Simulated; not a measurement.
Input file:

```
crystal:
  periodic: [false, false, false]
  atoms:
    - { symbol: Si, position_ang: [-0.472216, -1.044135, -0.371161] }
    - { symbol: H, position_ang: [0.969, -0.971546, -0.355808] }
    - { symbol: Cl, position_ang: [-0.998272, -2.881946, -1.167719] }
    - { symbol: Cl, position_ang: [-1.182635, -0.937999, 1.574167] }
    - { symbol: H, position_ang: [-1.12369, 0.000107, -1.189347] }
    - { symbol: H, position_ang: [1.383224, 0.792344, 0.298759] }
    - { symbol: "N", position_ang: [0.868218, 1.657363, 0.453136] }
    - { symbol: H, position_ang: [0.166298, 1.481507, 1.169098] }
    - { symbol: H, position_ang: [0.390073, 1.904406, -0.410924] }
basis:
  gaussian: { orbitals: def2-SVP }
hamiltonian:
  xc: b3lyp
  dispersion: d4
relax:
  f_tol: 0.03
  max_steps: 50
output:
  orbitals: {}
```

Launched as:

```sh
dft run input.yaml --threads 2 --pin off --max-ram 3072MiB --backend cpu --events-out ev --progress --plain --runs-dir out
```

The fields are those of the run's last geometry, not of the input's.

The calculation used RKS B3LYP-D4/def2-SVP.

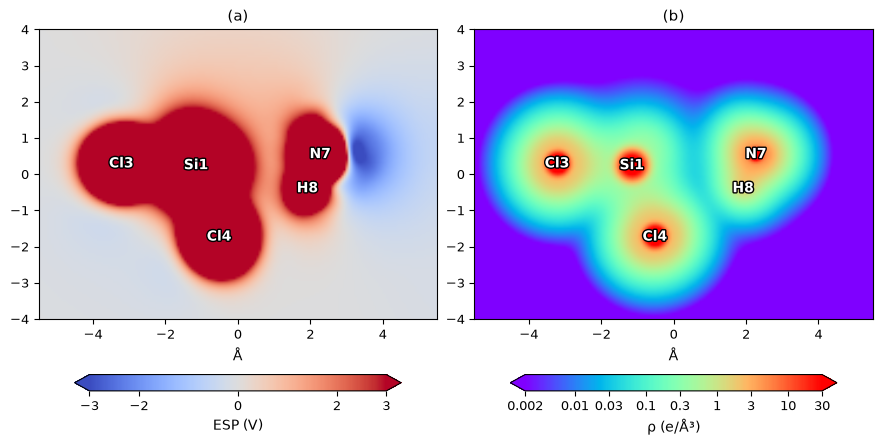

Cl₂H₂Si···NH₃. (a) electrostatic potential; (b) electron density on the plane of atoms Cl3, Si1 and Cl4.

### Describe what can be read from this map.

The plane passes through Si, Cl, N and H nuclei. Si1···N7 (3.44 Å): the density falls to about 0.04 e/Å³ on the way; a non-bonded, intermolecular contact. Si–Cl (2.07 Å): ρ at the midpoint is about 0.85 e/Å³. N–H (1.02 Å): ρ at the midpoint is about 2.8 e/Å³. Outside the dense part of the complex the potential is most negative (−3.0 V) near N7.

Timing: the B3LYP-D4/def2-SVP relaxation behind this (9 atoms in its input) took 6.6 s on 2 threads of AMD EPYC 9R45 (Zen 5), with a peak memory of 0.21 GiB. The host was shared, so the time is rough. The program was a development build.
